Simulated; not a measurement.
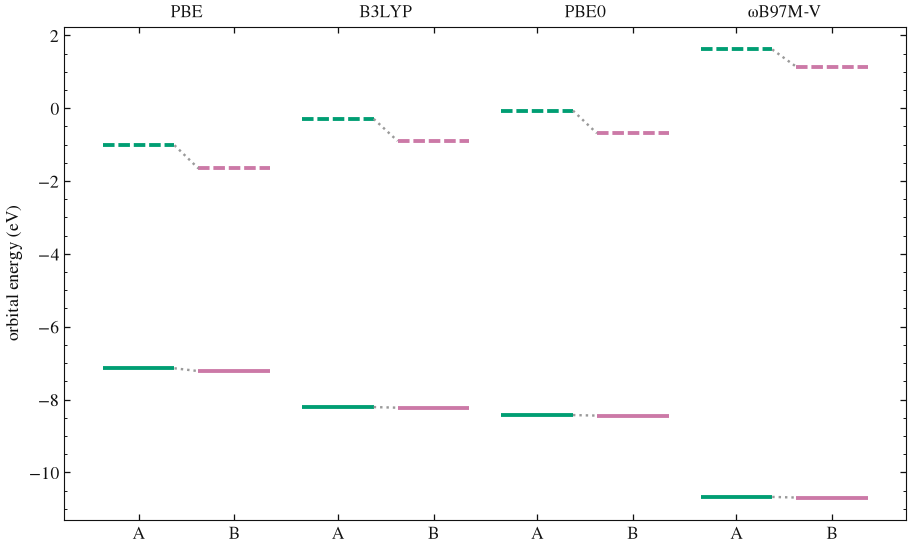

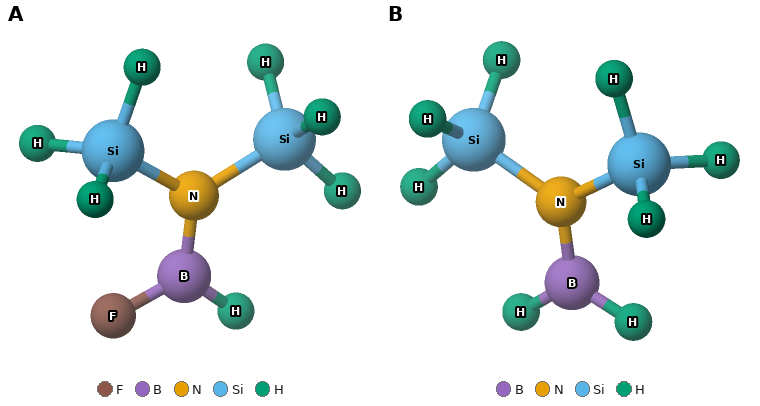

One change: A, BSi₂NH₇F (SMILES FBN([SiH3])[SiH3]), becomes B, BSi₂NH₈ (SMILES BN([SiH3])[SiH3]). F on B is replaced by H. HOMO (solid) and LUMO (dashed) computed in def2-TZVPP at PBE0-D4/def2-TZVP geometries, both minima by their frequencies, gas phase. Empty levels above zero depend strongly on the basis.

Q: What does the change do to HOMO and LUMO?

A: PBE: the HOMO falls by 0.08 eV, the LUMO falls by 0.64 eV, and the separation goes from 6.12 to 5.57 eV. B3LYP: the HOMO falls by 0.02 eV, the LUMO falls by 0.61 eV, and the separation goes from 7.91 to 7.32 eV. PBE0: the HOMO hardly moves, the LUMO falls by 0.62 eV, and the separation goes from 8.36 to 7.75 eV. ωB97M-V: the HOMO falls by 0.02 eV, the LUMO falls by 0.47 eV, and the separation goes from 12.29 to 11.83 eV.

Q: Do the functionals agree on the effect?

A: They agree on the direction for both levels; the HOMO shift lies between −0.08 and −0.01 eV and the LUMO shift between −0.64 and −0.47 eV, while the separations themselves differ by up to 6.3 eV between functionals.

Note: one conformer of each flexible molecule.
